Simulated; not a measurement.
**ZnCd2O3: from a guess to a relaxed structure**

Where does this trial cell of ZnCd2O3 go when cell and atoms are let free?

Program: an electronic-structure code. Level of theory: DFT PBE, scalar-relativistic, plane waves, PAW. These are calculated values, not measurements.

**1. The structure to begin with**

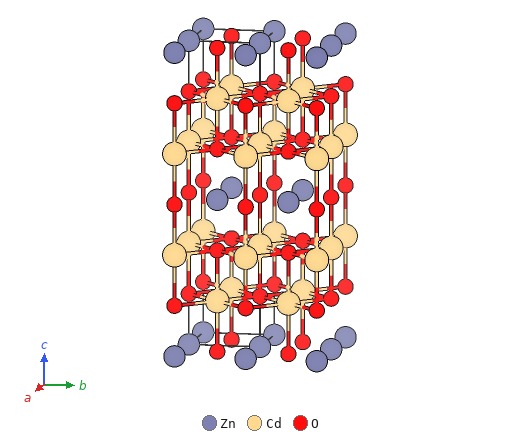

Start, viewed slightly off an axis; zinc blue, cadmium orange, oxygen red. 2×2×1 cells are drawn. Atoms on the faces are drawn again on the opposite ones. The cell drawn here is the conventional one.

As a file:

```xyz
6
Lattice="-1.7429 1.7429 7.3944 1.7429 -1.7429 7.3944 1.7429 1.7429 -7.3944" Properties=species:S:1:pos:R:3 pbc="T T T"
Zn    0.0000    0.0000    0.0000
Cd    0.0000    0.0000    9.8592
Cd    0.0000    0.0000    4.9296
O     0.0000    0.0000    2.4648
O     0.0000    0.0000   12.3240
O     0.0000    0.0000    7.3944
```

The start is an ordering of an alloy on its end members' structure types: elements ordered on the sites of the CdO type, Zn/Cd on Cd (I4/mmm, No. 139).

**2. The guess as it stands, on a coarse mesh**

input.yaml

```yaml
crystal:
  lattice:
    - [-1.74287387, 1.74287387, 7.39438759]
    - [1.74287387, -1.74287387, 7.39438759]
    - [1.74287387, 1.74287387, -7.39438759]
  atoms:
    - { symbol: Zn, position: [0.0, 0.0, 0.0] }
    - { symbol: Cd, position: [0.66666667, 0.66666667, 0.0] }
    - { symbol: Cd, position: [0.33333333, 0.33333333, 0.0] }
    - { symbol: O, position: [0.16666667, 0.16666667, 0.0] }
    - { symbol: O, position: [0.83333333, 0.83333333, 0.0] }
    - { symbol: O, position: [0.5, 0.5, 0.0] }
basis:
  ecutwfc: 420
kpoints:
  mp_grid: { grid: [8, 8, 8] }
hamiltonian:
  xc: pbe
scf:
  occupations: { method: gaussian, width: 0.1 }
  lower_state_search: "off"
output:
  forces: true
  stress: true
  eigenvalues: true
```

On the command line:

```console
$ dft run input.yaml --threads 1 --pin off --max-ram 2560MiB --backend cpu --events-out ev --progress --plain --runs-dir out
```

Log, cut to the lines that bear on the results:

```text
[...]
SCF converged after 7 iterations
Free energy (F): -21528.112274 eV
[...]
E sigma→0 (E₀):  -21528.111475 eV
Entropy (-TS):   -0.001597 eV (-0.266 meV/atom)
Fermi energy:    8.282358 eV
[...]
--- Forces (eV/Å), atoms counted from 1 ---
  atom   1  Zn    -0.00000000    -0.00000000     0.00000000
  atom   2  Cd    -0.00000000     0.00000000    -0.22622718
  atom   3  Cd     0.00000000    -0.00000000     0.22622718
  atom   4  O      0.00000000     0.00000000    -0.49377894
  atom   5  O     -0.00000000     0.00000000     0.49377894
  atom   6  O     -0.00000000    -0.00000000     0.00000000
[...]
--- Stress (GPa, compression-positive) ---
      -15.498521      -0.000000       0.000000
       -0.000000     -15.498521      -0.000000
        0.000000       0.000000     -15.606480
  P = ⅓ Tr σ = -15.5345 GPa (-155.345 kbar)
--- Band table (eV; the first three rows and the last of 59) ---
[...]
```

Run time: 9.5 s. Hardware: 1 thread of Intel Xeon Platinum 8259CL at 2.50GHz (Skylake/Cascade Lake), shared host; peak memory 0.51 GiB.

The probe gives pressure -15.5 GPa, largest force 0.49 eV/Å, gap on this mesh none (metal). A cheap, loose relaxation comes first.

**3. Spin check on a coarse mesh**

input.yaml: that of step 2 with these lines changed.

```diff
@@ -9,5 +9,5 @@
     - { symbol: Cd, position: [0.33333333, 0.33333333, 0.0] }
-    - { symbol: O, position: [0.16666667, 0.16666667, 0.0] }
-    - { symbol: O, position: [0.83333333, 0.83333333, 0.0] }
-    - { symbol: O, position: [0.5, 0.5, 0.0] }
+    - { symbol: O, position: [0.16666667, 0.16666667, 0.0], spin: 1.0 }
+    - { symbol: O, position: [0.83333333, 0.83333333, 0.0], spin: 1.0 }
+    - { symbol: O, position: [0.5, 0.5, 0.0], spin: 1.0 }
 basis:
@@ -25 +25,4 @@
   eigenvalues: true
+  populations: true
+magnetization:
+  spin_polarized: true
```

On the command line:

```console
$ dft run input.yaml --threads 1 --pin off --max-ram 2560MiB --backend cpu --events-out ev --progress --plain --runs-dir out
```

Log, cut to the lines that bear on the results:

```text
[...]
SCF converged after 19 iterations
Magnetization: 0.0000 μB (35.0000 up, 35.0000 down)
Absolute magnetization: 0.0000 μB (∫|ρ↑−ρ↓|, with the PAW one-centre terms)
Spin contamination: 0.0000 ħ² per cell (⟨S²⟩ above its minimum at these occupations)
[...]
        0.000000       0.000000     -15.606241
  P = ⅓ Tr σ = -15.5342 GPa (-155.342 kbar)
--- Band table (eV; the first three rows and the last of 118) ---
[...]
--- Löwdin populations: 6 sites ---
  site symbol       q [e]    m [muB]
     0     Zn     10.7400    -0.0000
     1     Cd     18.6717    -0.0000
     2     Cd     18.6717    -0.0000
     3      O      7.1304     0.0000
     4      O      7.1304     0.0000
     5      O      7.1161     0.0000
  spilling = 0.007710 (of n_electrons = 70.000000)
```

Run time: 45 s. Hardware: 1 thread of Intel Xeon Platinum 8259CL at 2.50GHz (Skylake/Cascade Lake), shared host; peak memory 0.63 GiB.

By site:

| atom | Löwdin electrons |
| --- | --- |
| Zn1 | 10.74 |
| Cd2 | 18.67 |
| Cd3 | 18.67 |
| O4 | 7.13 |
| O5 | 7.13 |
| O6 | 7.12 |

The Löwdin counts miss 0.54 of the 70 electrons, which the atomic orbitals do not span, so they are no charges.

The same cell is solved with trial moments on O. The largest site moment that stays is 0.00 μB and the cell's total 0.00 μB. The workflow keeps spin only above 0.25 μB on a site, so the next run goes without spin.

(Continued in part 2 of 3.)
